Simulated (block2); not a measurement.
**HOF (hypofluorous acid) at DMRG/STO-3G**

Aim: the vertical singlet–triplet gap of HOF (hypofluorous acid) at DMRG/STO-3G, from 2 runs. Input form: a Python script.

The results are computed with block2 0.5.4.

4 further runs of the same task are left out: 4 set aside as unsound or not needed.

## 1. Starting point

HOF: 3 atoms, total charge 0, spin state singlet. SMILES: `OF`. The shape is that of a GFN2-xTB optimisation.

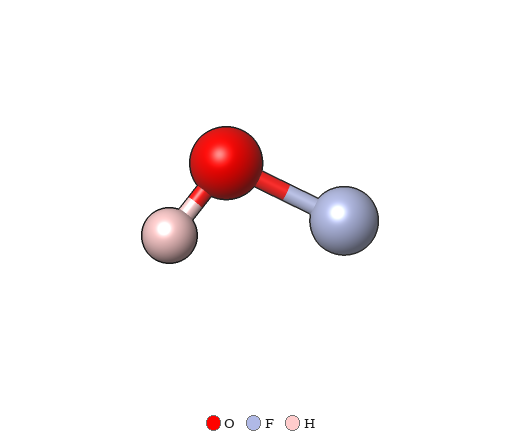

The structure, seen from a chosen angle (oxygen red, fluorine light blue, hydrogen pink).

## 2. A single-point energy at DMRG/STO-3G

Input file dmrg.py:

```python
import numpy as np
from pyscf import cc, dft, gto, mcscf, mp, scf
from pyblock2._pyscf.ao2mo import integrals as itg
from pyblock2.driver.core import DMRGDriver, SymmetryTypes

geom = """
O
F 1 1.385839
H 1 0.971072 2 102.34867
"""
mol = gto.M(
    atom=geom,
    basis="sto-3g",
    charge=0,
    spin=0,
    verbose=4,
    max_memory=2000,
)
print("nao = %d" % (mol.nao))
mf = scf.RHF(mol)
mf.conv_tol = 1e-10
mf.max_cycle = 200
mf.kernel()
if not mf.converged:
    mf = mf.newton().run(mf.mo_coeff, mf.mo_occ)
print("reference energy = %.10f" % (mf.e_tot))
# single-reference ladder for comparison
ref = mf
pt = mp.MP2(ref, frozen=2).run()
mycc = cc.CCSD(ref, frozen=2)
mycc.max_cycle = 150
mycc.kernel()
print("E(MP2) = %.10f" % (pt.e_tot))
if mycc.converged:
    print("CCSD total energy = %.10f" % (mycc.e_tot))
    print("CCSD(T) total energy = %.10f" % (mycc.e_tot + mycc.ccsd_t()))
    print(f"T1 = {mycc.get_t1_diagnostic():.4f}")
# a few density functionals on the same geometry and basis
ks = dft.RKS(mol, xc="revpbe").set(conv_tol=1e-9, verbose=3).run()
if ks.converged:
    print("E(revPBE) = %.8f" % (ks.e_tot))
ks = dft.RKS(mol, xc="m062x").set(conv_tol=1e-9, verbose=3).run()
if ks.converged:
    print(f"E(M06-2X) = {ks.e_tot:.8f}")
ks = dft.RKS(mol, xc="pbe0").set(conv_tol=1e-9, verbose=3).run()
if ks.converged:
    print("E(PBE0) = %.8f" % (ks.e_tot))
ks = dft.RKS(mol, xc="hse06").set(conv_tol=1e-9, verbose=3).run()
if ks.converged:
    print(f"E(HSE06) = {ks.e_tot:.8f}")
# natural orbitals of MP2 give a compact matrix product state
occ_no, mo = mcscf.addons.make_natural_orbitals(mp.MP2(mf, frozen=2).run())
mf.mo_coeff = mo
ncas, n_elec, spin, ecore, h1e, g2e, orb_sym = itg.get_rhf_integrals(mf, ncore=2, ncas=9, pg_symm=False, g2e_symm=1)
driver = DMRGDriver(scratch="./tmp", symm_type=SymmetryTypes.SU2, stack_mem=1500 << 20, n_threads=1)
# orbital ordering
idx = driver.orbital_reordering(h1e, g2e, method="fiedler")
print("orbital order:", idx.tolist())
h1e = h1e[np.ix_(idx, idx)]
g2e = g2e[np.ix_(idx, idx, idx, idx)]
orb_sym = np.array(orb_sym)[idx]
driver.initialize_system(n_sites=ncas, n_elec=n_elec, spin=spin, orb_sym=orb_sym)
mpo = driver.get_qc_mpo(h1e=h1e, g2e=g2e, ecore=ecore, iprint=0)
occs = np.array([1.9] * 7 + [0.1] * 2)[idx]
ket = driver.get_random_mps(tag="GS", bond_dim=50, nroots=1, occs=occs)
bond_dims = [50] * 2 + [75] * 3 + [100] * 2
noises = [0.0001] * 2 + [0.0001] * 3 + [1e-05] * 2 + [0]
thrds = [1e-08] * 7
e = driver.dmrg(mpo, ket, n_sweeps=13, tol=1e-07, bond_dims=bond_dims, noises=noises, thrds=thrds, iprint=1)
ms, dws, es = driver.get_dmrg_results()
print("DW = %.3e" % (dws[-1]))
print(f"total energy = {e:.10f}")
dm1 = driver.get_1pdm(ket)
print("NOONs =", np.round(np.linalg.eigvalsh(dm1)[::-1], 5).tolist())
c_act = mf.mo_coeff[:, 2:11][:, idx]
dm_ao = c_act @ dm1 @ c_act.T + 2 * mf.mo_coeff[:, :2] @ mf.mo_coeff[:, :2].T
print("dipole moment (debye) =", np.round(scf.hf.dip_moment(mol, dm_ao, verbose=0), 4).tolist())
print(f"max block entropy = {max(driver.get_bipartite_entanglement(ket)):.4f}")
# FCI check
ci = mcscf.CASCI(mf, 9, (7, 7))
ci.fix_spin_(ss=0)
ci.fcisolver.conv_tol = 1e-10
ci.fcisolver.max_cycle = 200
ci.kernel()
print("exact diagonalisation = %.10f" % (ci.e_tot))
```

Launch:

```console
python dmrg.py
```

The program printed:

```text
[INPUT] verbose = 4
[INPUT] num. atoms = 3
[INPUT] num. electrons = 18
[INPUT] charge = 0
[INPUT] spin (= nelec alpha-beta = 2S) = 0
[INPUT] symmetry False subgroup None
[INPUT] Mole.unit = angstrom
[INPUT] Symbol           X                Y                Z      unit          X                Y                Z       unit  Magmom
[INPUT]  1 O      0.000000000000   0.000000000000   0.000000000000 AA    0.000000000000   0.000000000000   0.000000000000 Bohr   0.0
[INPUT]  2 F      1.385839000000   0.000000000000   0.000000000000 AA    2.618856162741   0.000000000000   0.000000000000 Bohr   0.0
[INPUT]  3 H     -0.207673712717   0.000000000000   0.948605533523 AA   -0.392446440307   0.000000000000   1.792604658605 Bohr   0.0

nuclear repulsion = 34.4205909392782
number of shells = 7
number of NR pGTOs = 33
number of NR cGTOs = 11
basis = sto-3g
ecp = {}
CPU time:         1.09
nao = 11

[... 39 lines left out ...]
converged SCF energy = -172.371305893855
reference energy = -172.3713058939
[... 22 lines left out ...]
Init t2, MP2 energy = -172.430641712461  E_corr(MP2) -0.0593358186058683
[... 13 lines left out ...]
CCSD converged
[... 2 lines left out ...]
CCSD total energy = -172.4561471197
[... 1 line left out ...]
CCSD(T) total energy = -172.4564512384
[... 10 lines left out ...]
converged SCF energy = -173.018617006969
[... 10 lines left out ...]
converged SCF energy = -173.066532271183
[... 10 lines left out ...]
converged SCF energy = -172.918312717389
[... 10 lines left out ...]
converged SCF energy = -172.93007047936
[... 21 lines left out ...]
Sweep =    3 | Direction = backward | Bond dimension =   75 | Noise =  1.00e-04 | Dav threshold =  1.00e-08
Time elapsed =      1.473 | E =    -172.4566167533 | DE = -1.42e-14 | DW = 4.18592e-16

Sweep =    4 | Direction =  forward | Bond dimension =   75 | Noise =  1.00e-04 | Dav threshold =  1.00e-08
Time elapsed =      2.024 | E =    -172.4566167533 | DE = -4.26e-14 | DW = 9.76712e-15

Sweep =    5 | Direction = backward | Bond dimension =  100 | Noise =  1.00e-05 | Dav threshold =  1.00e-08
Time elapsed =      2.473 | E =    -172.4566167533 | DE = 2.13e-14 | DW = 1.07809e-20

Sweep =    6 | Direction =  forward | Bond dimension =  100 | Noise =  1.00e-05 | Dav threshold =  1.00e-08
Time elapsed =      2.869 | E =    -172.4566167533 | DE = 2.13e-14 | DW = 1.16436e-20

Sweep =    7 | Direction = backward | Bond dimension =  100 | Noise =  0.00e+00 | Dav threshold =  1.00e-08
Time elapsed =      3.194 | E =    -172.4566167533 | DE = -7.11e-15 | DW = 1.89713e-20

DW = 1.897e-20
total energy = -172.4566167533
NOONs = [1.99956, 1.99932, 1.99901, 1.99725, 1.99692, 1.97305, 1.92257, 0.08319, 0.02913]
dipole moment (debye) = [-0.2107, 0.0, 1.316]
max block entropy = 0.1913

******** <class 'pyscf.mcscf.casci.CASCI'> ********
CAS (7e+7e, 9o), ncore = 2, nvir = 0
natorb = False
canonicalization = True
sorting_mo_energy = False
max_memory 2000 MB (current use 285 MB)
******** <class 'pyscf.fci.addons.SpinPenaltyFCISolver'> ********
max. cycles = 200
conv_tol = 1e-10
davidson only = True
linear dependence = 1e-12
level shift = 0.001
max iter space = 12
max_memory 2000 MB
nroots = 1
pspace_size = 400
spin = None
Density matrix diagonal elements [1.99944601 1.99887904 1.99925741 1.99736803 1.99634731 1.97262359
 1.92264215 0.08386241 0.02957406]
CASCI converged
CASCI E = -172.456616753758  E(CI) = -60.6591020646907  S^2 = 0.0000000
exact diagonalisation = -172.4566167538
```

It took 12 s on 1 thread of Intel Xeon at 2.50GHz (Skylake/Cascade Lake), shared host; peak memory 0.27 GiB.

## 3. The triplet: the energy at DMRG/STO-3G

Input file job.py:

```python
import numpy as np
from pyscf import cc, dft, gto, mcscf, mp, scf
from pyblock2._pyscf.ao2mo import integrals as itg
from pyblock2.driver.core import DMRGDriver, SymmetryTypes

geom = [
    ("O", (0.414430, -0.197140, 0.208800)),
    ("F", (-0.212000, 1.020440, -0.004820)),
    ("H", (-0.202430, -0.823300, -0.203980)),
]
mol = gto.M(
    atom=geom,
    basis="sto-3g",
    spin=2,
    verbose=3,
)
print("basis functions                = %d" % (mol.nao))
mf = scf.ROHF(mol)
mf.conv_tol = 1e-10
mf.max_cycle = 200
mf.kernel()
if not mf.converged:
    mf = mf.newton().run(mf.mo_coeff, mf.mo_occ)
print(f"SCF energy                     = {mf.e_tot:.10f}")
# single-reference ladder for comparison
ref = scf.UHF(mol).run(mf.make_rdm1(), conv_tol=1e-10)
pt = mp.MP2(ref, frozen=2).run()
mycc = cc.CCSD(ref, frozen=2)
mycc.max_cycle = 150
mycc.kernel()
print(f"E(MP2)                         = {pt.e_tot:.10f}")
if mycc.converged:
    print("CCSD total energy              = %.10f" % (mycc.e_tot))
    print(f"CCSD(T) total energy           = {mycc.e_tot + mycc.ccsd_t():.10f}")
# a few density functionals on the same geometry and basis
ks = dft.UKS(mol, xc="revpbe").set(conv_tol=1e-9, verbose=3).run(mf.make_rdm1())
if ks.converged:
    print("E(revPBE)                      = %.8f" % (ks.e_tot))
ks = dft.UKS(mol, xc="m062x").set(conv_tol=1e-9, verbose=3).run(mf.make_rdm1())
if ks.converged:
    print("E(M06-2X)                      = %.8f" % (ks.e_tot))
ks = dft.UKS(mol, xc="pbe0").set(conv_tol=1e-9, verbose=3).run(mf.make_rdm1())
if ks.converged:
    print("E(PBE0)                        = %.8f" % (ks.e_tot))
ks = dft.UKS(mol, xc="hse06").set(conv_tol=1e-9, verbose=3).run(mf.make_rdm1())
if ks.converged:
    print(f"E(HSE06)                       = {ks.e_tot:.8f}")
# CCSD natural orbitals
occ_no, mo = mcscf.addons.make_natural_orbitals(cc.CCSD(mf.to_uhf(), frozen=2).run())
mf.mo_coeff = mo
ncas, n_elec, spin, ecore, h1e, g2e, orb_sym = itg.get_rhf_integrals(mf, ncore=2, ncas=9, pg_symm=False, g2e_symm=1)
drv = DMRGDriver(scratch="./tmp", symm_type=SymmetryTypes.SU2, stack_mem=1500 << 20, n_threads=1)
# order the orbitals along the chain
idx = drv.orbital_reordering(h1e, g2e, method="gaopt")
print("orbital order:", idx.tolist())
h1e = h1e[np.ix_(idx, idx)]
g2e = g2e[np.ix_(idx, idx, idx, idx)]
orb_sym = np.array(orb_sym)[idx]
drv.initialize_system(n_sites=ncas, n_elec=n_elec, spin=spin, orb_sym=orb_sym)
mpo = drv.get_qc_mpo(h1e=h1e, g2e=g2e, ecore=ecore, iprint=0)
occs = np.array([1.7] * 6 + [1.0] * 2 + [0.3] * 1)[idx]
mps = drv.get_random_mps(tag="GS", bond_dim=25, nroots=1, occs=occs)
bond_dims = [25] * 4 + [50] * 3 + [100] * 4
noises = [0.0001] * 4 + [0.0001] * 3 + [1e-05] * 4 + [0]
thrds = [1e-09] * 11
e = drv.dmrg(mpo, mps, n_sweeps=17, tol=1e-06, bond_dims=bond_dims, noises=noises, thrds=thrds, iprint=1)
ms, dws, es = drv.get_dmrg_results()
print("discarded weight               = %.3e" % (dws[-1]))
print(f"total energy                   = {e:.10f}")
dm1 = drv.get_1pdm(mps)
print("occupation numbers             =", np.round(np.linalg.eigvalsh(dm1)[::-1], 5).tolist())
c_act = mf.mo_coeff[:, 2:11][:, idx]
dm_ao = c_act @ dm1 @ c_act.T + 2 * mf.mo_coeff[:, :2] @ mf.mo_coeff[:, :2].T
print("dipole / D                     =", np.round(scf.hf.dip_moment(mol, dm_ao, verbose=0), 4).tolist())
print("max block entropy              = %.4f" % (max(drv.get_bipartite_entanglement(mps))))
# exact diagonalisation in the same space
ci = mcscf.CASCI(mf, 9, (8, 6))
ci.fix_spin_(ss=2)
ci.fcisolver.conv_tol = 1e-10
ci.fcisolver.max_cycle = 200
ci.kernel()
print("exact diagonalisation          = %.10f" % (ci.e_tot))
```

Launch:

```console
python job.py
```

The program printed:

```text
basis functions                = 11
converged SCF energy = -172.179974412399
SCF energy                     = -172.1799744124
converged SCF energy = -172.181595084565  <S^2> = 2.0060381  2S+1 = 3.0040227
E(UMP2) = -172.21198784818  E_corr = -0.0303927636155206
E(SCS-UMP2) = -172.208132030222  E_corr = -0.0265369456570462
E(UCCSD) = -172.2494251018982  E_corr = -0.06783001733343766
E(MP2)                         = -172.2119878482
CCSD total energy              = -172.2494251019
UCCSD(T) correction = -0.000387048815648777
CCSD(T) total energy           = -172.2498121507

WARN: HOMO 0.179101173653597 >= LUMO 0.0457372148429641

WARN: HOMO 0.215221544095193 >= LUMO 0.120024334040335

WARN: HOMO 0.143923324980725 >= LUMO -0.00216069508847533

WARN: HOMO 0.161062727281019 >= LUMO 0.00754640774345577

WARN: HOMO 0.152539047767791 >= LUMO -0.00249300415514891

WARN: HOMO 0.152814656176844 >= LUMO -0.00144291082619596

WARN: HOMO 0.152836198643344 >= LUMO -0.00130635818499275

WARN: HOMO 0.152843776058921 >= LUMO -0.00130416479408779

WARN: HOMO 0.152845254528565 >= LUMO -0.00130347003966236

WARN: HOMO 0.15284486484232 >= LUMO -0.00130381698410181

[... 2 lines left out ...]
converged SCF energy = -172.870573944504  <S^2> = 2.0018285  2S+1 = 3.0012187
[... 4 lines left out ...]
WARN: HOMO 0.0692477740801237 >= LUMO 0.0651538186242093
[... 3 lines left out ...]
WARN: HOMO 0.0578855153910234 >= LUMO 0.0476184536256951
[... 3 lines left out ...]
WARN: HOMO 0.0557595441957013 >= LUMO 0.0456968197868903
[... 3 lines left out ...]
WARN: HOMO 0.0557414644818164 >= LUMO 0.0456943228085182
[... 3 lines left out ...]
converged SCF energy = -172.738245795502  <S^2> = 2.0012686  2S+1 = 3.0008456
[... 4 lines left out ...]
WARN: HOMO 0.0882898318078179 >= LUMO 0.0563949919032311
[... 3 lines left out ...]
WARN: HOMO 0.0731369786403029 >= LUMO 0.0326191364005521
[... 3 lines left out ...]
WARN: HOMO 0.0707591772487524 >= LUMO 0.0308496560258437
[... 3 lines left out ...]
WARN: HOMO 0.0707487295778416 >= LUMO 0.0308462996393191
[... 3 lines left out ...]
converged SCF energy = -172.750395704153  <S^2> = 2.0012827  2S+1 = 3.000855
[... 19 lines left out ...]
Sweep =    5 | Direction = backward | Bond dimension =   50 | Noise =  1.00e-04 | Dav threshold =  1.00e-09
Time elapsed =      2.021 | E =    -172.2502534985 | DE = 7.11e-15 | DW = 4.05275e-09

Sweep =    6 | Direction =  forward | Bond dimension =   50 | Noise =  1.00e-04 | Dav threshold =  1.00e-09
Time elapsed =      2.463 | E =    -172.2502534985 | DE = 5.06e-12 | DW = 1.64509e-10

Sweep =    7 | Direction = backward | Bond dimension =  100 | Noise =  1.00e-05 | Dav threshold =  1.00e-09
Time elapsed =      2.921 | E =    -172.2502534985 | DE = -7.11e-15 | DW = 7.17896e-20

Sweep =    8 | Direction =  forward | Bond dimension =  100 | Noise =  1.00e-05 | Dav threshold =  1.00e-09
Time elapsed =      3.459 | E =    -172.2502534985 | DE = -5.68e-14 | DW = 9.88088e-21

Sweep =    9 | Direction = backward | Bond dimension =  100 | Noise =  1.00e-05 | Dav threshold =  1.00e-09
Time elapsed =      3.911 | E =    -172.2502534985 | DE = -1.42e-14 | DW = 5.72649e-20

Sweep =   10 | Direction =  forward | Bond dimension =  100 | Noise =  1.00e-05 | Dav threshold =  1.00e-09
Time elapsed =      4.359 | E =    -172.2502534985 | DE = -7.11e-15 | DW = 1.15183e-20

Sweep =   11 | Direction = backward | Bond dimension =  100 | Noise =  0.00e+00 | Dav threshold =  1.00e-07
Time elapsed =      4.729 | E =    -172.2502534985 | DE = 4.26e-14 | DW = 1.82631e-20

discarded weight               = 1.826e-20
total energy                   = -172.2502534985
occupation numbers             = [1.99997, 1.99937, 1.99841, 1.97029, 1.9459, 1.94491, 1.05478, 1.05263, 0.03375]
dipole / D                     = [-0.7203, -0.8137, -0.4911]
max block entropy              = 0.2470
CASCI E = -172.250253498599  E(CI) = -60.4531615388331  S^2 = 2.0000000
exact diagonalisation          = -172.2502534986
```

Run time: 23 s. Hardware: 1 thread of Intel Xeon at 2.50GHz (Skylake/Cascade Lake), shared host; peak memory 0.27 GiB.

## 4. Outcome

At DMRG/STO-3G, 2 core orbitals frozen:

```
                                                                   quantity          value
                                           run 1, DMRG/STO-3G: total energy  -172.45662 Eh
run 1, DMRG/STO-3G: dipole moment (of the density that the program reports)         1.33 D
                         run 1, DMRG/STO-3G: T1 diagnostic of the CCSD step          0.007
                                                      triplet: total energy  -172.25025 Eh
           triplet: dipole moment (of the density that the program reports)         1.19 D
                           vertical energy of the triplet above the singlet       5.615 eV
```

**Reading.** At this shape the triplet lies 5.62 eV (542 kJ/mol) above the singlet. In a minimal basis such a difference can be off by several eV, whatever the method.
